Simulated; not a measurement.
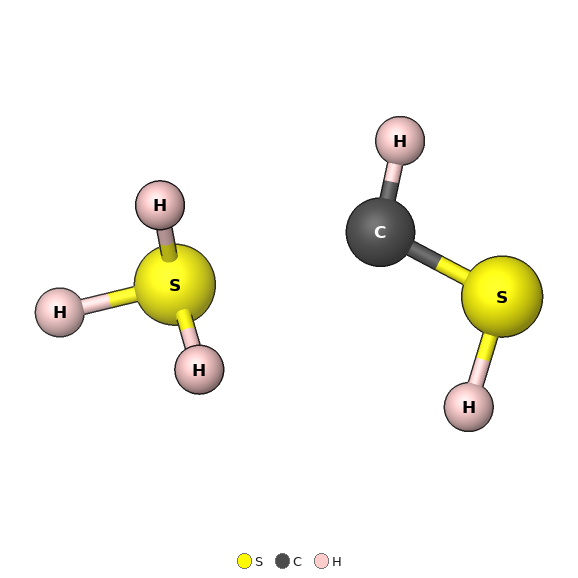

Charge +1, singlet. The computed structure is the end point of a PBE-D4/def2-SVP optimisation. No frequency run is at hand to confirm it as a minimum. Properties computed with RKS PBE-D4/def2-SVP.

Predict the main results.

The species is CH5S2(+).
- dispersion correction: −11.4 kJ/mol

Timing: the run behind this (8 atoms in its input) needed 16 s on 2 threads of Arm Neoverse V2. The host was shared with other jobs. The program was a development build.
